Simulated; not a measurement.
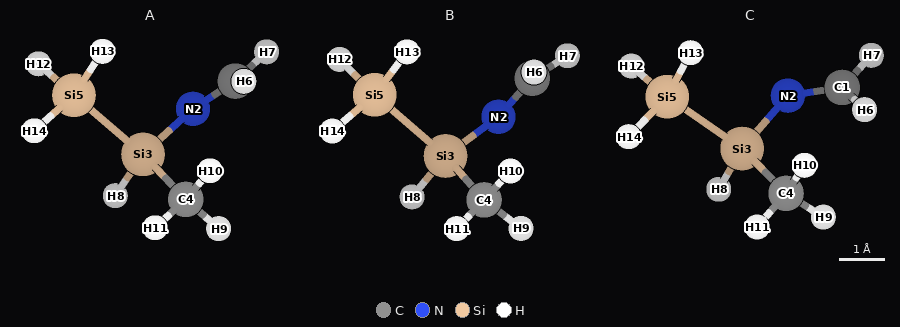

3 geometries from one relaxation of C$_{2}$H$_{9}$NSi$_{2}$, in shuffled order. Style: ball-and-stick. Shown at a tilt.

The run was meant to prepare an end point of a later path (torsion) calculation, from a guessed geometry; whether the relaxed structure still is that end point isn't judged here.

The calculation used RKS PBE0-D4/STO-3G. (no spin polarisation; force threshold 0.015 eV/Å; at most 40 steps)

Question: Put them in the order of the run, from the start to the converged end.

Answer: B, A, C. They are steps 0, 9, 25, at +65.6 kJ/mol, +2.89 kJ/mol relative to the last. The energy falls by 65.6 kJ/mol in 21 accepted moves (25 points after the start). Largest force component: 5.4 eV/Å at the start, 0.0028 eV/Å at the end. The line search rejected the trial steps at points 4, 10, 18, 19 of the run, counted from 0. H6 moves most after the best rigid fit: 1.13 Å. By element the largest moves are H 1.13 Å, N 0.54 Å, C 0.32 Å, Si 0.22 Å. Among the contacts that change: Si3–Si5 2.356 → 2.250 Å, N2–Si3 1.732 → 1.818 Å, Si5–H12 1.527 → 1.443 Å, C4–H11 1.020 → 1.094 Å. Bond angles that change, for instance: N2–Si3–Si5 114.2° → 107.7°, C4–Si3–Si5 106.2° → 112.1°, H9–C4–H10 102.1° → 107.9°. Among other motions, groups turn about N2–Si3 by about 50°. Cost: 48 s on 1 thread of Intel(R) Xeon(R) 6975P-C (Granite Rapids) (shared host), peak memory 0.15 GiB.

Limits of the set-up: STO-3G is a minimal basis, so the numbers are rough.
